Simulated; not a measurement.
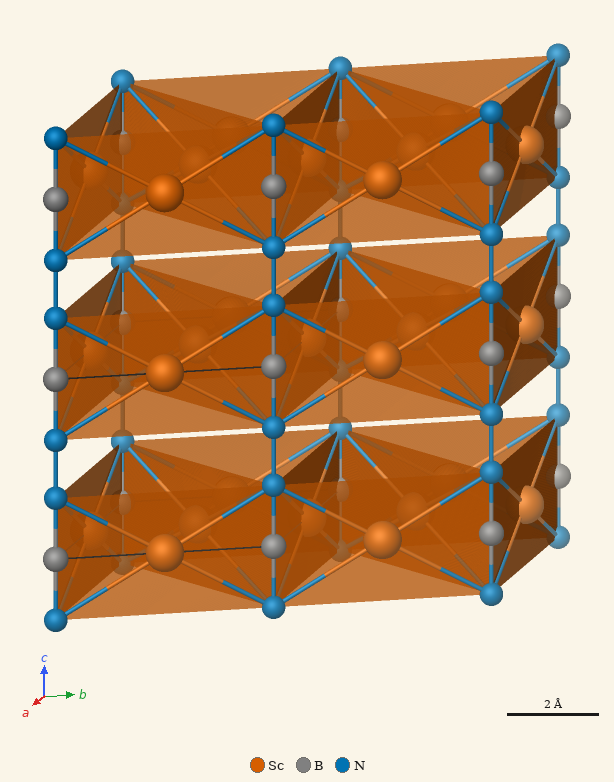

*The structure as given in the input (polyhedral view of the cell of the calculation, repeated 1 × 2 × 2, seen slightly off an axis; polyhedra are completed across the faces of the cell). An atom can appear more than once, as a periodic image.*

## Single-point calculation of Sc3BN2

- system: Sc3BN2 (P6/mmm, 6 atoms in the cell)
- method: DFT PBE, scalar-relativistic, plane waves, PAW, spin-polarised

The structure was made by a generator, so it may or may not be a known phase. Figures and captions count atoms from 1; the log counts them from 0 in places.

## Input file
```yaml
crystal:
  lattice:
    - [4.93305305, 0.0, 0.0]
    - [-2.46652653, 4.27214926, 0.0]
    - [0.0, 0.0, 4.12794231]
  atoms:
    - { symbol: Sc, position: [0.5, 0.0, 0.0] }
    - { symbol: Sc, position: [0.0, 0.5, 0.0] }
    - { symbol: Sc, position: [0.5, 0.5, 0.0] }
    - { symbol: B, position: [0.0, 0.0, 0.0] }
    - { symbol: "N", position: [0.0, 0.0, 0.3390704], spin: 1.0 }
    - { symbol: "N", position: [0.0, 0.0, 0.6609296], spin: 1.0 }
basis:
  ecutwfc: 420
kpoints:
  mp_grid: { grid: [6, 6, 4] }
hamiltonian:
  xc: pbe
scf:
  occupations: { method: gaussian, width: 0.1 }
  lower_state_search: "off"
output:
  forces: true
  stress: true
  eigenvalues: true
  populations: true
magnetization:
  spin_polarized: true
```

Launch command:
```bash
dft run input.yaml --threads 1 --pin off --max-ram 2560MiB --backend cpu --events-out ev --progress --plain --runs-dir out
```

## Log
```
Engine: dft, x86_64-unknown-linux-gnu
Pseudopotentials: kind: paw
Pseudopotential: Sc, paw, valence charge 11, recommended cutoff 420 eV (normal), Sc.paw
Pseudopotential: B, paw, valence charge 3, recommended cutoff 420 eV (normal), B.paw
Pseudopotential: N, paw, valence charge 5, recommended cutoff 420 eV (normal), N.paw
Functional definition: PBE
  parameter kappa = 0.804
  parameter beta = 0.06672455060314922
  exchange = pbe_x(kappa = kappa, mu = beta*pi^2/3)
  correlation = pbe_c(beta = beta)
Crystal: 6 atoms, lattice volume = 86.995 Å³
Basis set: ecut = 420 eV, 1687 PW (Γ), exchange–correlation on 72×72×60 points (8 copies of the dense FFT grid, shifted against one another)
Bands: 30, of which v1, the nominal top of the filled ones, is band 23 counted from 1 (22 counted from 0)
Symmetry: 24 space group operations
Space group: P6/mmm (ITA 191), of the structure as read, at distance tolerance 4.4e-5 Å
Magnetic group: BNS 191.233 (UNI 1463), of the structure as read, at distance tolerance 4.4e-5 Å
k-points: 21 of 144
Non-local potential: Sc, projectors of the file, l = 0: 3, l = 1: 2, l = 2: 3, l = 3: 1
Non-local potential: B, projectors of the file, l = 0: 2, l = 1: 2, l = 2: 1
Non-local potential: N, projectors of the file, l = 0: 2, l = 1: 2, l = 2: 1
PAW form: soft (Blöchl's): semilocal exchange-correlation on the pseudo side does not see the compensation charge
PAW one-centre angular grid: Sc, 590 points (default); XC on 64 Gauss nodes
PAW one-centre angular grid: B, 110 points (default); XC on 64 Gauss nodes
PAW one-centre angular grid: N, 110 points (default); XC on 64 Gauss nodes
Initial density: superposition of atomic densities (chi_scale 0.1, normalization cell, long waves kept (reshape's long-wave potential 0.02 eV rms))
Starting moments: Σ|m| = 2 μB on 2 of 6 sites
Initial wavefunctions: pseudopotential atomic-orbital guess
Functional: x = pbe(κ = 0.804, μ = 0.2195149727645171), c = pbe(β = 0.06672455060314922)
SCF iter   1: F=—  HF=-7341.506855 eV  |F-HF|=—  |Δ(HF+E_count)|=         —  Δρ=1.38e-1 (↑1.38e-1 ↓9.50e-2)  dr2=1.11e2  dr2_m=8.20e-1  M=0.209 μB ∫|m|=0.547 μB  β_m=0.30  ethr=3.10e-3  ⟨swp⟩=5.2  Hψ=5200  notcnv=0
preconditioner: auto → Kerker (q_TF=auto, 2.453 Å⁻¹)  [metal: Δε(μ)=0.026 eV  Ē_g=6.303 eV  σ=0.100 eV  W_gap=0.14  n_scr=20 (ndim 8)  ℏωp=18.7 eV  f_vac=0.000  D(μ)=4.38/eV (n_scr^D=44)]
spin=Collinear: Kerker preconditioning applied to the charge; magnetization (m = ρ↑ − ρ↓) channel mixes plain (no charge-response kernel on spin).
SCF iter   2: F=—  HF=-7327.967048 eV  |F-HF|=—  |Δ(HF+E_count)|=    1.35e1  Δρ=5.98e-2 (↑5.98e-2 ↓3.97e-2)  dr2=2.32e1  dr2_m=3.49e-1  M=0.426 μB ∫|m|=0.511 μB  β_m=0.30  ethr=3.10e-3  ⟨swp⟩=4.0  Hψ=3242  notcnv=0  defer=66
SCF iter   3: F=—  HF=-7324.547487 eV  |F-HF|=—  |Δ(HF+E_count)|=    3.42e0  Δρ=3.82e-2 (↑2.64e-2 ↓3.82e-2)  dr2=3.40e0  dr2_m=2.45e-1  M=0.244 μB ∫|m|=0.345 μB  β_m=0.30  ethr=3.10e-3  ⟨swp⟩=4.9  Hψ=3258  notcnv=0  defer=61
SCF iter   4: F=—  HF=-7323.692116 eV  |F-HF|=—  |Δ(HF+E_count)|=   8.55e-1  Δρ=2.37e-2 (↑2.37e-2 ↓9.10e-3)  dr2=8.88e-1  dr2_m=1.37e-1  M=0.340 μB ∫|m|=0.370 μB  β_m=0.30  ethr=3.10e-3  ⟨swp⟩=3.4  Hψ=2445  notcnv=0  defer=52
SCF iter   5: F=—  HF=-7323.617636 eV  |F-HF|=—  |Δ(HF+E_count)|=   7.45e-2  Δρ=1.22e-2 (↑1.22e-2 ↓1.20e-2)  dr2=1.21e-1  dr2_m=8.45e-2  M=0.301 μB ∫|m|=0.321 μB  β_m=0.30  ethr=1.93e-3  ⟨swp⟩=2.9  Hψ=1866  notcnv=0  defer=52
SCF iter   6: F=—  HF=-7323.651474 eV  |F-HF|=—  |Δ(HF+E_count)|=   3.38e-2  Δρ=1.11e-2 (↑5.79e-3 ↓1.11e-2)  dr2=4.35e-2  dr2_m=5.26e-2  M=0.259 μB ∫|m|=0.275 μB  β_m=0.30  ethr=2.63e-4  ⟨swp⟩=2.2  Hψ=2216  notcnv=0  defer=55
SCF iter   7: F=—  HF=-7323.662278 eV  |F-HF|=—  |Δ(HF+E_count)|=   1.08e-2  Δρ=6.83e-3 (↑6.83e-3 ↓6.21e-3)  dr2=6.93e-3  dr2_m=3.19e-2  M=0.246 μB ∫|m|=0.257 μB  β_m=0.30  ethr=9.46e-5  ⟨swp⟩=2.1  Hψ=1702  notcnv=0  defer=55
Mixer restart at iter 7: flushing history
spin-set hold released at iteration 7 (site moments contracting): the magnetisation degrees of freedom join the quasi-Newton model from the next iteration; the mixer history was flushed
SCF iter   8: F=—  HF=-7323.671734 eV  |F-HF|=—  |Δ(HF+E_count)|=   9.46e-3  Δρ=5.20e-3 (↑5.20e-3 ↓5.11e-3)  dr2=3.18e-3  dr2_m=2.02e-2  M=0.224 μB ∫|m|=0.231 μB  β_m=0.65  ethr=1.51e-5  ⟨swp⟩=2.0  Hψ=1381  notcnv=0  defer=55
SCF iter   9: F=—  HF=-7323.688320 eV  |F-HF|=—  |Δ(HF+E_count)|=   1.66e-2  Δρ=1.28e-3 (↑1.28e-3 ↓5.66e-4)  dr2=1.41e-3  dr2_m=5.76e-4  M=0.145 μB ∫|m|=0.145 μB  β_m=0.66  ethr=6.91e-6  ⟨swp⟩=3.5  Hψ=2288  notcnv=0  defer=55
SCF iter  10: F=—  HF=-7323.688735 eV  |F-HF|=—  |Δ(HF+E_count)|=   4.15e-4  Δρ=4.25e-4 (↑3.07e-4 ↓4.25e-4)  dr2=6.98e-5  dr2_m=9.47e-5  M=0.122 μB ∫|m|=0.122 μB  β_m=0.83  ethr=3.07e-6  ⟨swp⟩=1.5  Hψ=1588  notcnv=0  defer=55
SCF iter  11: F=—  HF=-7323.688921 eV  |F-HF|=—  |Δ(HF+E_count)|=   1.86e-4  Δρ=1.61e-4 (↑1.61e-4 ↓1.48e-4)  dr2=1.17e-5  dr2_m=1.72e-5  M=0.101 μB ∫|m|=0.101 μB  β_m=0.91  ethr=1.52e-7  ⟨swp⟩=2.1  Hψ=2096  notcnv=0  defer=55
SCF iter  12: F=—  HF=-7323.688971 eV  |F-HF|=—  |Δ(HF+E_count)|=   5.03e-5  Δρ=8.50e-5 (↑8.28e-5 ↓8.50e-5)  dr2=3.33e-7  dr2_m=5.52e-6  M=0.083 μB ∫|m|=0.083 μB  β_m=0.96  ethr=2.54e-8  ⟨swp⟩=2.2  Hψ=2089  notcnv=0  defer=55
SCF iter  13: F=—  HF=-7323.689001 eV  |F-HF|=—  |Δ(HF+E_count)|=   3.01e-5  Δρ=4.37e-5 (↑4.37e-5 ↓4.05e-5)  dr2=2.94e-7  dr2_m=1.35e-6  M=0.063 μB ∫|m|=0.063 μB  β_m=0.98  ethr=2.17e-10  ⟨swp⟩=14.5  Hψ=7481  notcnv=0
SCF iter  14: F=—  HF=-7323.689017 eV  |F-HF|=—  |Δ(HF+E_count)|=   1.60e-5  Δρ=3.04e-5 (↑3.03e-5 ↓3.04e-5)  dr2=1.72e-7  dr2_m=7.09e-7  M=0.048 μB ∫|m|=0.048 μB  β_m=0.99  ethr=6.38e-10  ⟨swp⟩=3.0  Hψ=2504  notcnv=0
SCF iter  15: F=—  HF=-7323.689036 eV  |F-HF|=—  |Δ(HF+E_count)|=   1.83e-5  Δρ=1.77e-5 (↑1.77e-5 ↓1.76e-5)  dr2=5.18e-8  dr2_m=2.35e-7  M=0.029 μB ∫|m|=0.029 μB  β_m=0.99  ethr=2.17e-10  ⟨swp⟩=5.4  Hψ=6075  notcnv=0
iter 16 did not close the SCF: its close was put off for a magnetic moment that had not settled (scf_convergence_deferred on its scf_iter line)
SCF iter  16: F=-7323.689044 eV  HF=-7323.689044 eV  |F-HF|=1.50e-7  |Δ(HF+E_count)|=   8.45e-6  Δρ=8.77e-6 (↑7.50e-6 ↓8.77e-6)  dr2=9.31e-8  dr2_m=4.24e-8  M=0.013 μB ∫|m|=0.013 μB  β_m=1.00  ethr=1.13e-10  ⟨swp⟩=8.2  Hψ=5775  notcnv=0
iter 17 did not close the SCF: its close was put off for a magnetic moment that had not settled (scf_convergence_deferred on its scf_iter line)
SCF iter  17: F=-7323.689046 eV  HF=-7323.689046 eV  |F-HF|=4.41e-8  |Δ(HF+E_count)|=   1.56e-6  Δρ=4.02e-6 (↑3.99e-6 ↓4.02e-6)  dr2=1.27e-8  dr2_m=1.02e-8  M=0.006 μB ∫|m|=0.006 μB  β_m=1.00  ethr=1.13e-10  ⟨swp⟩=3.6  Hψ=4925  notcnv=0
iter 18 did not close the SCF: its close was put off for a magnetic moment that had not settled (scf_convergence_deferred on its scf_iter line)
SCF iter  18: F=-7323.689046 eV  HF=-7323.689046 eV  |F-HF|=5.79e-10  |Δ(HF+E_count)|=   4.47e-7  Δρ=1.09e-6 (↑6.57e-7 ↓1.09e-6)  dr2=1.30e-9  dr2_m=4.63e-10  M=0.001 μB ∫|m|=0.001 μB  β_m=1.00  ethr=2.77e-11  ⟨swp⟩=2.8  Hψ=4563  notcnv=0
SCF iter  19: F=-7323.689046 eV  HF=-7323.689046 eV  |F-HF|=6.18e-11  |Δ(HF+E_count)|=   1.15e-8  Δρ=1.83e-7 (↑1.83e-7 ↓1.48e-7)  dr2=1.06e-10  dr2_m=4.15e-12  M=0.000 μB ∫|m|=0.000 μB  ethr=2.83e-12  ⟨swp⟩=1.1  Hψ=3958  notcnv=0
WARN: the starting moments were not kept: the SCF closed with an absolute magnetisation of 2.1e-5 μB, where they sum to 2 μB in size (2 sites). That is at most 0.1 of that sum. Measured as dr2_m measures the in/out step, that magnetisation stands 2.2e-11 eV from none, at or under the dr2_threshold of 1.0e-7 eV: it is no larger than a step whose dr2_m would equal this threshold. The system may hold no moment; this SCF shows only that its start led to no more than that. To try another start: raise the starting moments (crystal.atoms[].spin, magnetization.per_species, magnetization.initial_magnetization, or on a non-collinear deck that types none of these the spinor_matrix: blocks that start its atoms; where the total moment is fixed, keep their sum and leave initial_magnetization as it is; typed ones take the place of any that the run laid by itself, positive ones on a crystal's lanthanoids without a Hubbard term where scf.initial_density.shell_occupations: [] is typed) or, if the notice of its spin-set hold's release reads "site moments contracting" or "site moments show no strong build", lengthen the hold (scf.mixing.spin_hold: { on: { confirm: 4 } }). Each may lead to a state that holds a moment. A second SCF, from the converged charge density, with the starting moments and any scf.initial_density.shell_occupations laid on it anew, would have followed, and was not run: the deck does not ask for one (magnetization.retry_lost_moments is false, the default). To let it run, set magnetization.retry_lost_moments: true and run the deck again, where that key's refused combinations let it; where memory then withholds it, that run's warning says so.
SCF 1 converged in 19 iterations: F = -7323.689046 eV  dr2 = 1.06e-10
  greatest PAW one-centre occupation: 0.998 electrons in one spin orbital (limit 2), on the Sc atom at site 0 (counted from 0), in its partial waves of l = 0
```

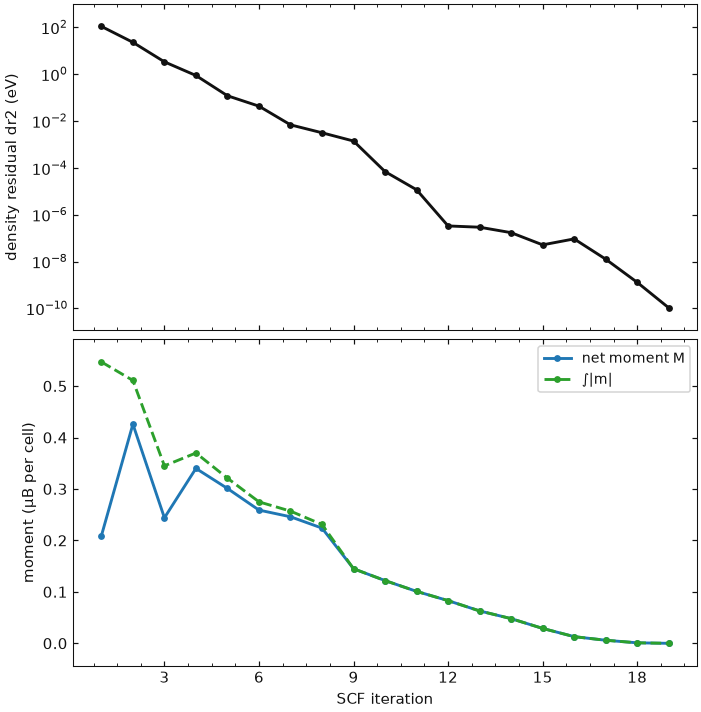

*Convergence of the self-consistent field: density residual dr2 and magnetic moment against the SCF iteration.*

The residual falls almost steadily, with no more than small rises. The net moment goes from 0.2 to 0.0 μB per cell, and ∫|m| falls to zero.

```
SCF converged after 19 iterations
Magnetization: 0.0000 μB (23.0000 up, 23.0000 down)
Absolute magnetization: 0.0000 μB (∫|ρ↑−ρ↓|, with the PAW one-centre terms)
Spin contamination: 0.0000 ħ² per cell (⟨S²⟩ above its minimum at these occupations)
Per-site moments (μB) at R_I (Å): [(2.612060137117643e-6, 1.0174421916200975), (2.6120601374384883e-6, 1.0174421916200975), (2.6120601374415118e-6, 1.0174421916200975), (4.8070142606032855e-8, 0.5773610082193074), (4.082682853505134e-7, 0.5480541864363853), (4.0826828534823125e-7, 0.5480541864363853)]
Free energy (F): -7323.689046 eV
Harris-Foulkes:  -7323.689046 eV  (|F-HF|=6.18e-11)
Internal energy: -7323.656850 eV  (E = F + TS)
E sigma→0 (E₀):  -7323.672948 eV
Entropy (-TS):   -0.032196 eV (-5.366 meV/atom)
Fermi energy:    10.618916 eV
--- Per-component energies (eV) ---
  E_band       = -450.294704
  E_kinetic    = 1119.937675
  E_local      = -3357.650185  (includes V_loc(G=0)·N_el)
  E_nonlocal   = 370.000515
  E_hartree    = 1201.501994
  E_xc         = -468.872257
  E_vxc        = -583.460637  (∫ρ·V_xc dr)
  E_paw        = -3207.804409  (= ΣΔE_a)
  E_vpaw       = -402.126513  (= ΣTr[D̂ρ^β])
  E_aug_tail   = 0.000217  (compensation charges beyond the density's cutoff)
  E_ewald      = -2980.770400
  E_smearing   = -0.032196  (= −TS)
  E_closure    = 0.000000  (closes the sum)
  Σ components = -7323.689046   (vs F -7323.689046, Δ=0.00e0)
--- Forces (eV/Å), atoms counted from 1 ---
  atom   1  Sc     0.00000000     0.00000000     0.00000000
  atom   2  Sc    -0.00000000    -0.00000000     0.00000000
  atom   3  Sc     0.00000000     0.00000000     0.00000000
  atom   4  B      0.00000000     0.00000000     0.00000000
  atom   5  N      0.00000000     0.00000000     1.31546780
  atom   6  N     -0.00000000    -0.00000000    -1.31546780
  max |Σ_I F_I| component: 2.10e-30 eV/Å
--- Stress (GPa, compression-positive) ---
       26.299864      -0.000000       0.000000
        0.000000      26.299864      -0.000000
        0.000000      -0.000000      -6.734037
  P = ⅓ Tr σ = 15.2886 GPa (152.886 kbar)
--- Band table (eV; the first three rows and the last of 42) ---
  k-point 0 ↑: bands = ["-38.5542", "-37.9238", "-37.9238", "-18.6634", "-17.7471", "-17.7471", "-17.1386", "-16.6683", "-16.6683", "-16.2145", "-15.7704", "-15.7704", "-10.8370", "-4.5579", "-2.1790", "2.9205", "2.9205", "7.4203", "8.3339", "8.3339", "9.3385", "9.7091", "9.7203", "9.7203", "10.4764", "12.1011", "12.1011", "12.8635", "12.8635", "13.4249"]
  k-point 1 ↑: bands = ["-38.5537", "-37.9235", "-37.9235", "-18.6620", "-17.7455", "-17.7455", "-17.1544", "-16.6755", "-16.6755", "-16.2142", "-15.7701", "-15.7701", "-10.7572", "-5.2124", "-1.2900", "3.2161", "3.2161", "7.1326", "7.1326", "7.7944", "9.2814", "9.5926", "9.6948", "9.7727", "9.7727", "12.2537", "12.2537", "13.4998", "13.4998", "14.5251"]
  k-point 2 ↑: bands = ["-38.5532", "-37.9231", "-37.9231", "-18.6605", "-17.7440", "-17.7440", "-17.1702", "-16.6827", "-16.6827", "-16.2139", "-15.7698", "-15.7698", "-10.6718", "-5.6797", "-0.5500", "3.6500", "3.6500", "6.0868", "6.0868", "8.1432", "8.9148", "8.9427", "9.8208", "9.8208", "10.2583", "12.1425", "12.1425", "12.7483", "14.5987", "14.5987"]
  k-point 20 ↓: bands = ["-38.2482", "-38.2482", "-37.9261", "-17.6113", "-17.6113", "-17.4776", "-16.9265", "-16.9265", "-16.6886", "-16.6722", "-16.6722", "-16.1320", "-10.6922", "-5.3789", "-0.5943", "3.7197", "3.7197", "4.9495", "4.9495", "10.1271", "10.1271", "10.8351", "11.0643", "11.1455", "11.1455", "11.4959", "12.5478", "12.5478", "13.2720", "13.2720"]
--- Löwdin populations: 6 sites ---
  site symbol       q [e]    m [muB]
     0     Sc     10.6620     0.0000
     1     Sc     10.6620     0.0000
     2     Sc     10.6620     0.0000
     3      B      3.3115     0.0000
     4      N      5.2032     0.0000
     5      N      5.2032     0.0000
  spilling = 0.006434 (of n_electrons = 46.000000)
```

## File populations.tsv
```
# site	symbol	l	j	q_up	q_dn
# orbitals = lowdin
# n_electrons = 46.000000
# spilling = 0.006434
0	Sc	0_3S	-	0.958328	0.958328
0	Sc	0_4S	-	0.271204	0.271203
0	Sc	1_3P	-	2.965218	2.965218
0	Sc	2_3D	-	1.136266	1.136261
1	Sc	0_3S	-	0.958328	0.958328
1	Sc	0_4S	-	0.271204	0.271203
1	Sc	1_3P	-	2.965218	2.965218
1	Sc	2_3D	-	1.136266	1.136261
2	Sc	0_3S	-	0.958328	0.958328
2	Sc	0_4S	-	0.271204	0.271203
2	Sc	1_3P	-	2.965218	2.965218
2	Sc	2_3D	-	1.136266	1.136261
3	B	0_2S	-	0.338004	0.338004
3	B	1_2P	-	1.317761	1.317761
4	N	0_2S	-	0.631094	0.631094
4	N	1_2P	-	1.970516	1.970516
5	N	0_2S	-	0.631094	0.631094
5	N	1_2P	-	1.970516	1.970516
```

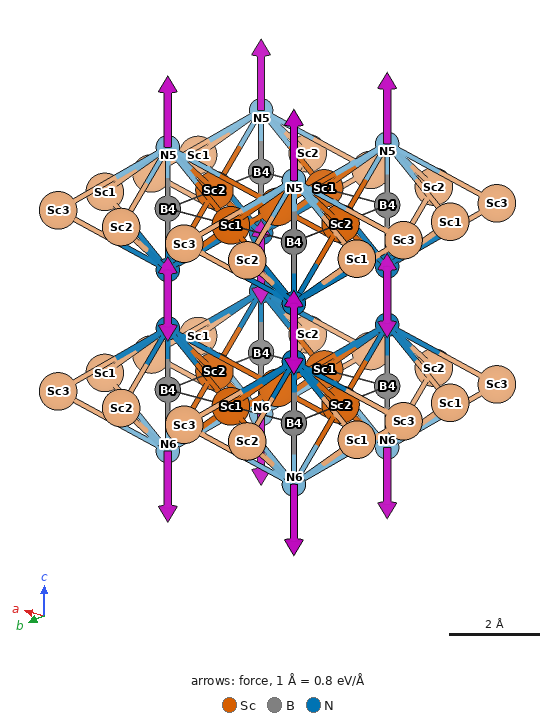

*Forces on the atoms as pink arrows (ball-and-stick view of the cell of the calculation, seen at an oblique angle; neighbours outside the cell are drawn fainter; atoms are numbered from 1 in the order of the input).*

The largest act on N5, N6 (1.32 eV/Å). The geometry is not a stationary point of this energy.

## Key numbers

```csv
quantity,value
outcome,converged
space group (tolerance 0.01 Å),P6/mmm (191)
electrons treated,46
free energy,−7323.6890 eV
Fermi energy,10.619 eV
gap on the k-point mesh,none (metallic)
net moment of the cell,0.00 μB
integrated absolute moment,0.00 μB
pressure,15.29 GPa
largest force (length of the vector),1.315 eV/Å
hardware,"1 thread of AMD EPYC (Zen 3), 189 GiB of memory available, shared host"
wall time,38 s
peak memory,0.43 GiB
```

## Remarks

Warnings of the run: some starting moments were not kept.
